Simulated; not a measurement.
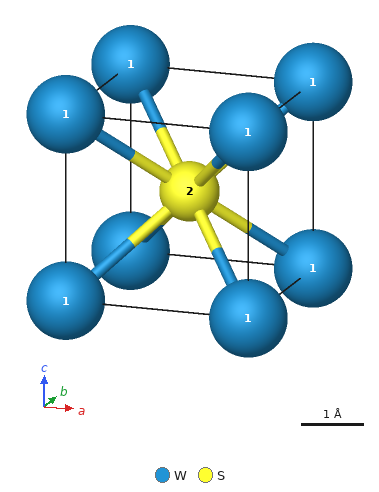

Figure 1. The input geometry (ball-and-stick view of the cell of the calculation, seen at an oblique angle; atoms are numbered from 1 in the order of the input). An atom can appear more than once, as a periodic image.

**Single-point calculation, with input and output: WS**

WS (2 atoms in the cell), computed with DFT r2SCAN+U, scalar-relativistic, plane waves, PAW, Ueff = 6.2 eV on W d, no spin polarisation.

The structure was built on a prototype by a generator; it need not be a known phase. It belongs to a series of runs on one base structure; here: volume nm: 1.04 V/V0. Figures and captions count atoms from 1; the log counts them from 0 in places.

## The program's output
```
W: projections on atomic orbitals take those of the free atom [Kr 4d10 4f14] 5s2 5p6 5d4 6s2, of charge +0.00 (hamiltonian.pseudopotentials.projection_atoms); the dataset's partial waves leave at most 6.5e-5 of an orbital's norm unspanned inside its sphere
S: projections on atomic orbitals take those of the free atom [Ne] 3s2 3p4, of charge +0.00 (hamiltonian.pseudopotentials.projection_atoms); the dataset's partial waves leave at most 1.6e-7 of an orbital's norm unspanned inside its sphere
Engine: dft, x86_64-unknown-linux-gnu
Pseudopotentials: kind: paw
Pseudopotential: W, paw, valence charge 14, recommended cutoff 500 eV (meta_gga), W.paw
Pseudopotential: S, paw, valence charge 6, recommended cutoff 500 eV (meta_gga), S.paw
Functional definition: r2SCAN
  parameter k0 = 0.174
  parameter k1 = 0.065
  parameter a1 = 4.9479
  exchange = r2scan_x(k0 = k0, k1 = k1, a1 = a1)
  correlation = r2scan_c
Crystal: 2 atoms, lattice volume = 31.696 Å³
Basis set: ecut = 500 eV, 799 PW (Γ), exchange–correlation on 96×96×96 points (64 copies of the dense FFT grid, shifted against one another)
Bands: 14, of which v1, the nominal top of the filled ones, is band 10 counted from 1 (9 counted from 0)
Symmetry: 48 space group operations
Space group: Pm-3m (ITA 221), of the structure as read, at distance tolerance 3.2e-5 Å
k-points: 120 of 2744
Non-local potential: W, projectors of the file, l = 0: 3, l = 1: 2, l = 2: 2, l = 3: 1
Non-local potential: S, projectors of the file, l = 0: 2, l = 1: 2, l = 2: 2
PAW form: soft (Blöchl's): semilocal exchange-correlation on the pseudo side does not see the compensation charge
PAW frozen core: W, regenerated for the run's functional (the file was generated under x = pbe(κ = 0.804, μ = 0.2195149727645171), c = pbe(β = 0.06672455060314922))
PAW frozen core: S, regenerated for the run's functional (the file was generated under x = pbe(κ = 0.804, μ = 0.2195149727645171), c = pbe(β = 0.06672455060314922))
PAW one-centre angular grid: W, 590 points (default); XC on 160 Gauss nodes
PAW one-centre angular grid: S, 302 points (default); XC on 160 Gauss nodes
Initial density: superposition of atomic densities (chi_scale 0.1, normalization cell, long waves kept (reshape's long-wave potential 0.00 eV rms))
Initial wavefunctions: pseudopotential atomic-orbital guess
Functional: x = r2scan, c = r2scan; τ floored in thin density (d = 2e-4 eV/Å³)
iter 1 solved again at ethr=1.39e-3 eV; its pass at ethr=3.10e-3 eV (dr2=2.79e-1 eV) is discarded
SCF iter   1: F=—  HF=-11293.956507 eV  |F-HF|=—  |Δ(HF+E_count)|=         —  Δρ=3.36e-2  dr2=2.79e-1  dr2_τ=1.54e-2  ethr=1.39e-3  ⟨swp⟩=1.0  Hψ=12379  notcnv=0
preconditioner: auto → none  [metal: Δε(μ)=0.012 eV  Ē_g=8.729 eV  σ=0.100 eV  W_gap=0.07  n_scr=6 (ndim 8)  ℏωp=22.8 eV  f_vac=0.000  D(μ)=2.00/eV (n_scr^D=18)  sad-step TF]
SCF iter   2: F=—  HF=-11294.440501 eV  |F-HF|=—  |Δ(HF+E_count)|=   4.84e-1  Δρ=2.39e-2  dr2=8.24e-2  dr2_τ=1.21e-2  ethr=1.39e-3  ⟨swp⟩=2.2  Hψ=2841  notcnv=0  defer=1
SCF iter   3: F=—  HF=-11295.052952 eV  |F-HF|=—  |Δ(HF+E_count)|=   6.12e-1  Δρ=2.62e-2  dr2=2.60e-1  dr2_τ=2.91e-2  ethr=4.12e-4  ⟨swp⟩=2.3  Hψ=3778  notcnv=0  defer=13
SCF iter   4: F=—  HF=-11295.189765 eV  |F-HF|=—  |Δ(HF+E_count)|=   1.37e-1  Δρ=2.13e-2  dr2=4.23e-2  dr2_τ=4.65e-3  ethr=4.12e-4  ⟨swp⟩=2.4  Hψ=3655  notcnv=0  defer=10
SCF iter   5: F=—  HF=-11295.106594 eV  |F-HF|=—  |Δ(HF+E_count)|=   8.32e-2  Δρ=1.85e-2  dr2=3.07e-2  dr2_τ=3.80e-3  ethr=2.11e-4  ⟨swp⟩=1.1  Hψ=2217  notcnv=0  defer=8
SCF iter   6: F=—  HF=-11295.294256 eV  |F-HF|=—  |Δ(HF+E_count)|=   1.88e-1  Δρ=2.23e-2  dr2=6.67e-2  dr2_τ=7.92e-3  ethr=1.54e-4  ⟨swp⟩=2.4  Hψ=3590  notcnv=0  defer=8
SCF iter   7: F=—  HF=-11294.956803 eV  |F-HF|=—  |Δ(HF+E_count)|=   3.37e-1  Δρ=2.01e-2  dr2=5.64e-2  dr2_τ=7.91e-3  ethr=1.54e-4  ⟨swp⟩=2.8  Hψ=3653  notcnv=0  defer=8
SCF iter   8: F=—  HF=-11294.745888 eV  |F-HF|=—  |Δ(HF+E_count)|=   2.11e-1  Δρ=2.02e-2  dr2=7.27e-2  dr2_τ=9.46e-3  ethr=1.54e-4  ⟨swp⟩=2.0  Hψ=2606  notcnv=0  defer=8
SCF iter   9: F=—  HF=-11294.509856 eV  |F-HF|=—  |Δ(HF+E_count)|=   2.36e-1  Δρ=2.59e-2  dr2=1.03e-1  dr2_τ=1.35e-2  ethr=1.54e-4  ⟨swp⟩=2.9  Hψ=3568  notcnv=0  defer=10
SCF iter  10: F=—  HF=-11295.105578 eV  |F-HF|=—  |Δ(HF+E_count)|=   5.96e-1  Δρ=2.23e-2  dr2=8.59e-2  dr2_τ=1.16e-2  ethr=1.54e-4  ⟨swp⟩=2.2  Hψ=3713  notcnv=0  defer=13
SCF iter  11: F=—  HF=-11295.716929 eV  |F-HF|=—  |Δ(HF+E_count)|=   6.11e-1  Δρ=2.59e-2  dr2=1.78e-1  dr2_τ=2.20e-2  ethr=1.54e-4  ⟨swp⟩=2.2  Hψ=4054  notcnv=0  defer=10
SCF iter  12: F=—  HF=-11295.646475 eV  |F-HF|=—  |Δ(HF+E_count)|=   7.05e-2  Δρ=2.20e-2  dr2=6.81e-2  dr2_τ=7.67e-3  ethr=1.54e-4  ⟨swp⟩=2.1  Hψ=3981  notcnv=0  defer=2
SCF iter  13: F=—  HF=-11295.662865 eV  |F-HF|=—  |Δ(HF+E_count)|=   1.64e-2  Δρ=1.72e-2  dr2=3.34e-2  dr2_τ=5.43e-3  ethr=1.54e-4  ⟨swp⟩=2.5  Hψ=4138  notcnv=0
SCF iter  14: F=—  HF=-11295.813691 eV  |F-HF|=—  |Δ(HF+E_count)|=   1.51e-1  Δρ=6.58e-3  dr2=4.35e-3  dr2_τ=2.31e-3  ethr=1.54e-4  ⟨swp⟩=2.0  Hψ=3905  notcnv=0
SCF iter  15: F=—  HF=-11295.828512 eV  |F-HF|=—  |Δ(HF+E_count)|=   1.48e-2  Δρ=3.54e-3  dr2=1.39e-3  dr2_τ=6.88e-5  ethr=2.18e-5  ⟨swp⟩=1.4  Hψ=2274  notcnv=0
SCF iter  16: F=—  HF=-11295.833665 eV  |F-HF|=—  |Δ(HF+E_count)|=   5.15e-3  Δρ=1.05e-3  dr2=1.49e-4  dr2_τ=6.77e-6  ethr=6.94e-6  ⟨swp⟩=2.0  Hψ=2094  notcnv=0
SCF iter  17: F=—  HF=-11295.834114 eV  |F-HF|=—  |Δ(HF+E_count)|=   4.50e-4  Δρ=1.84e-4  dr2=4.06e-6  dr2_τ=3.13e-7  ethr=7.44e-7  ⟨swp⟩=2.3  Hψ=2480  notcnv=0
SCF iter  18: F=—  HF=-11295.834131 eV  |F-HF|=—  |Δ(HF+E_count)|=   1.69e-5  Δρ=1.25e-5  dr2=5.41e-8  dr2_τ=8.52e-9  ethr=5.00e-10  ⟨swp⟩=8.1  Hψ=12596  notcnv=0
SCF iter  19: F=-11295.834131 eV  HF=-11295.834131 eV  |F-HF|=2.59e-9  |Δ(HF+E_count)|=   5.57e-9  Δρ=3.67e-6  dr2=1.26e-9  dr2_τ=2.90e-10  ethr=2.70e-10  ⟨swp⟩=5.9  Hψ=9689  notcnv=0
SCF 1 converged in 19 iterations: F = -11295.834131 eV  dr2 = 1.26e-9
  greatest PAW one-centre occupation: 0.999 electrons in one spin orbital (limit 2), on the W atom at site 0 (counted from 0), in its partial waves of l = 0
```

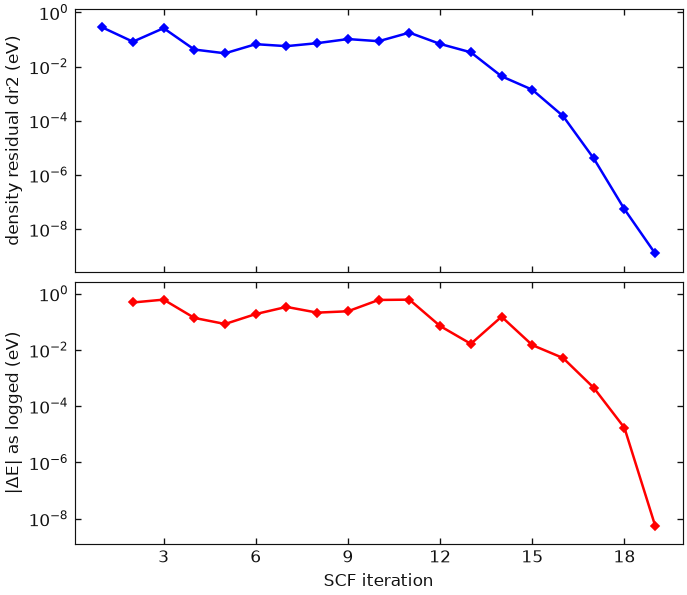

Figure 2. Convergence of the self-consistent field: density residual dr2 and size of the energy change against the SCF iteration. The residual falls unevenly and jumps up by a factor of two or more 3 times on the way down.

```
the search or the solves at the SCF's close seem to have found levels that the self-consistency loop had missed (the run counts 1). By its estimate they hold under 1e-12 electrons; where the run keeps them, the occupations were computed again with them
SCF converged after 19 iterations
Free energy (F): -11295.834131 eV
Harris-Foulkes:  -11295.834131 eV  (|F-HF|=2.59e-9)
Internal energy: -11295.834102 eV  (E = F + TS)
E sigma→0 (E₀):  -11295.834116 eV
Entropy (-TS):   -0.000030 eV (-0.015 meV/atom)
Fermi energy:    17.036919 eV
--- Per-component energies (eV) ---
  E_band       = -131.198082
  E_kinetic    = 563.705089
  E_local      = -848.969829  (includes V_loc(G=0)·N_el)
  E_nonlocal   = 33.260718
  E_hartree    = 302.739738
  E_xc         = -340.892017
  E_vxc        = -353.232413  (∫ρ·V_xc dr)
  E_hubbard    = 3.434871  (on-site DFT+U / exact-exchange correction)
  E_vhub       = -8.106699  (the Hubbard potential's part of the band-sum identity)
  E_paw        = -9204.371112  (= ΣΔE_a)
  E_vpaw       = -140.412499  (= ΣTr[D̂ρ^β])
  E_aug_tail   = -0.000043  (compensation charges beyond the density's cutoff)
  E_vtau       = 17.078225  (kinetic-family band-sum trace: ∫τ·v_τ [+ j·A + Jᵃ·Aᵃ] dr)
  E_ewald      = -1804.043801
  E_core_change = -0.697716  (= ΣΔE_core)
  E_smearing   = -0.000030  (= −TS)
  E_closure    = 0.000000  (closes the sum)
  Σ components = -11295.834131   (vs F -11295.834131, Δ=0.00e0)
--- Forces (eV/Å), atoms counted from 1 ---
  atom   1  W     -0.00000000     0.00000000     0.00000000
  atom   2  S      0.00000000     0.00000000     0.00000000
  max |Σ_I F_I| component: 5.26e-31 eV/Å
--- Stress (GPa, compression-positive) ---
        9.956394       0.000000       0.000000
        0.000000       9.956394      -0.000000
        0.000000       0.000000       9.956394
  P = ⅓ Tr σ = 9.9564 GPa (99.564 kbar)
--- Band table (eV; the first three rows and the last of 120) ---
  k-point 0: bands = ["-59.4979", "-23.0156", "-23.0156", "-23.0156", "-0.0787", "10.1401", "10.1401", "14.0930", "14.0930", "14.0930", "18.1746", "20.0520", "20.0520", "20.0520"]
  k-point 1: bands = ["-59.4975", "-23.0294", "-23.0145", "-23.0145", "-0.0114", "10.1016", "10.1796", "13.8538", "14.0629", "14.0629", "18.5709", "20.0761", "20.1084", "20.1084"]
  k-point 2: bands = ["-59.4967", "-23.0675", "-23.0115", "-23.0115", "0.1848", "9.8633", "10.2934", "13.5669", "13.9787", "13.9787", "19.4254", "20.1447", "20.2785", "20.2785"]
  k-point 119: bands = ["-59.4686", "-23.2047", "-23.2047", "-23.2047", "3.7126", "9.8956", "9.8956", "9.8956", "16.8738", "16.8738", "19.2829", "19.2829", "19.2829", "22.8414"]
Occupation matrices written to [file]
```

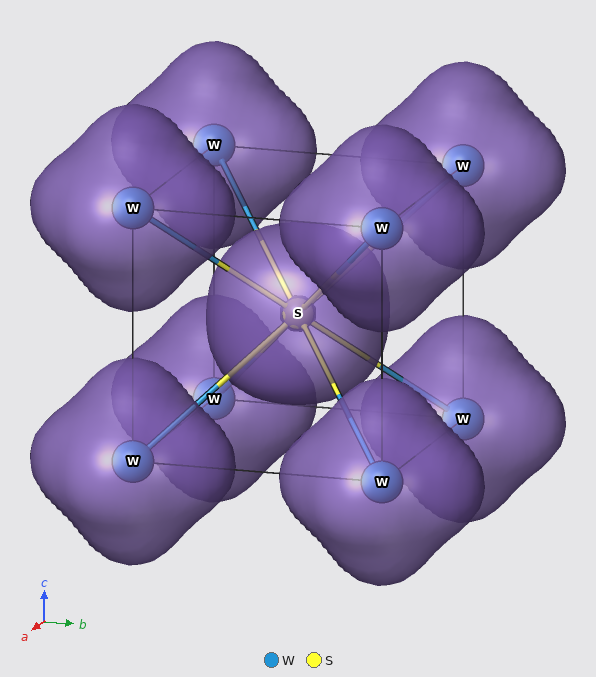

Figure 3. Isosurface of the valence pseudo-density at 0.4 e/Å³ (purple), seen slightly off an axis. Sticks mark near contacts. The outline is the cell set on symmetry axes. At this value the density breaks into separate islands; it holds about 75 % of the electrons treated as valence (semicore included). It is pinched off along the W–S (2.74 Å) contacts. On the grid the lowest density along these lines, outside the cores, is 0.24 e/Å³ (W–S, 2.74 Å). In a PAW calculation such maps are meaningful between the atoms, not at the nuclei.

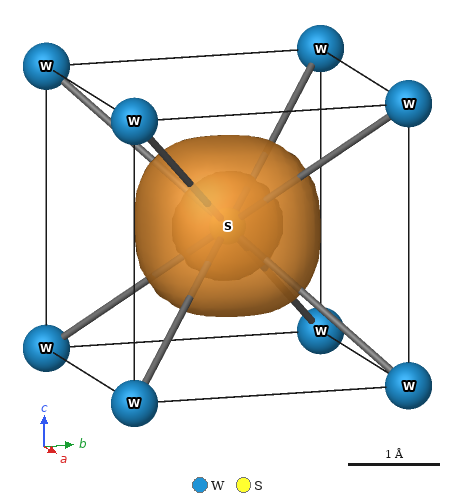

Figure 4. Isosurface of the ELF at 0.75 (orange), seen slightly off an axis. Only the valence region is drawn (cores and ρ < 0.01 e/Å³ removed). Sticks mark near contacts. The outline is the cell set on symmetry axes. Profiles from the grid: W–S (2.74 Å): the ELF is about 0.25 at the midpoint.

This output came from the following input.

## Input
```yaml
crystal:
  lattice:
    - [3.1647252094, 0.0, 0.0]
    - [0.0, 3.1647252094, 0.0]
    - [0.0, 0.0, 3.1647252094]
  atoms:
    - { symbol: W, position: [0.0, 0.0, 0.0] }
    - { symbol: S, position: [0.5, 0.5, 0.5] }
basis:
  ecutwfc: 500
kpoints:
  mp_grid: { grid: [14, 14, 14] }
hamiltonian:
  xc: r2scan
  hubbard: { sites: [{ species: W, l: d, u_eff: 6.2 }] }
scf:
  occupations: { method: gaussian, width: 0.1 }
output:
  forces: true
  stress: true
  eigenvalues: true
  write_density: true
  write_potential: true
  elf: true
  volumetric_format: npy
```

Run as:
```bash
dft run input.yaml --threads 1 --pin off --max-ram 2560MiB --backend cpu --events-out ev --progress --plain --runs-dir out
```

## Results in brief

```csv
quantity,value
outcome,converged
space group (tolerance 0.01 Å),Pm-3m (221)
electrons treated,20
free energy,−11295.8341 eV
Fermi energy,17.037 eV
gap on the k-point mesh,0.32 eV
pressure,9.96 GPa
largest force (length of the vector),under 0.001 eV/Å
hardware,"1 thread of Intel Xeon @ 2.50GHz (Skylake/Cascade Lake), 32 GiB of memory available, shared host"
wall time,26 s
peak memory,0.47 GiB
```

## Remarks

Spin–orbit coupling is left out, which matters for W. The cell is under a pressure of 10.0 GPa at this level, so it is not at its equilibrium volume.
